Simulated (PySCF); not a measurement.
**SnS (SMILES [S][Sn]): HF/STO-3G**

Aim: the energy change on altering one bond length of SnS at HF/STO-3G, from 2 runs. The job is set up through a Python script.

The calculation is run with PySCF 2.14.0.

8 further runs of the same task are left out: 5 that didn't finish, 3 set aside as unsound or not needed. Runs told in other sessions of the task aren't counted.

## (1) The molecule

SnS: 2 atoms, total charge 0, spin state singlet. As SMILES, `[S][Sn]`. The bond length is the measured one.

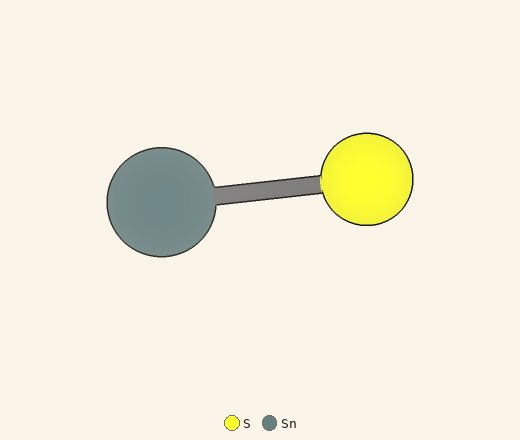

Viewed from a chosen angle; sulfur yellow, tin teal.

## (2) The energy at HF/STO-3G

The input, input.py:

```python
from pyscf import gto

system = gto.M(
    atom=[
    ('S', (0.000000, 0.000000, 0.000000)),
    ('Sn', (0.000000, 0.000000, 2.209026)),
],
    max_memory=1860,
    verbose=3,
    basis='sto-3g',
)

mf = system.RHF()
mf.conv_tol = 1e-10
mf.kernel()
if not mf.converged:
    mf = mf.newton().run(mf.mo_coeff, mf.mo_occ)

energy = mf.e_tot
print('E = %.10f Eh' % energy)
```

The run is started by

```bash
OMP_NUM_THREADS=1 python input.py
```

Standard output:

```text
converged SCF energy = -6356.44967227922
E = -6356.4496722792 Eh
```

Wall time 0.99 s (1 thread of Arm Neoverse V1, shared host); peak memory 0.12 GiB.

## (3) The distorted shape at the same level

The input, mol.xyz:

```xyz
2

S      0.000000     0.000000    -2.650874
Sn     0.000000     0.000000     2.209026
```

The input, input.py:

```python
from pyscf import gto

mol = gto.M(
    atom='mol.xyz',
    max_memory=1860,
    basis='sto-3g',
    charge=0,
    spin=0,
    verbose=3,
)

hf = mol.RHF()
hf.conv_tol = 1e-10
hf.kernel()
if not hf.converged:
    hf = hf.newton().run(hf.mo_coeff, hf.mo_occ)

energy = hf.e_tot
print('E(%s) = %.9f' % ('HF', energy))
```

The run is started by

```bash
OMP_NUM_THREADS=1 python input.py
```

Standard output:

```text
converged SCF energy = -6356.16764007067
E(HF) = -6356.167640071
```

Wall time 1.1 s (1 thread of Arm Neoverse V1, shared host); peak memory 0.12 GiB.

## (4) Summary of results

Level: HF/STO-3G.

```
                                                          quantity           value
                                         first shape: total energy  -6356.44967 Eh
                                        first shape: dipole moment          1.88 D
                                          first shape: HOMO energy        -5.38 eV
                                          first shape: LUMO energy         5.07 eV
                                        first shape: HOMO–LUMO gap        10.45 eV
                                     distorted shape: total energy  -6356.16764 Eh
                                    distorted shape: dipole moment          0.07 D
                                      distorted shape: HOMO energy        -1.57 eV
                                      distorted shape: LUMO energy         4.56 eV
                                    distorted shape: HOMO–LUMO gap         6.13 eV
energy change with the S1–Sn2 bond stretched from 2.209 to 4.860 Å        7.674 eV
```

One bond (distorted shape) is far stretched, which a spin-restricted single reference describes badly; a broken-symmetry solution may lie lower. With the S1–Sn2 bond stretched from 2.209 to 4.860 Å the energy rises by 7.67 eV (740 kJ/mol). The first shape isn't relaxed at this level, so the change isn't measured from a minimum. A restricted reference can't describe the breaking bond well at this length. The minimal basis adds a large error of its own. Relativity is left out (first shape) although the molecule holds a heavy atom. Relativity is left out (distorted shape) although the molecule holds a heavy atom.
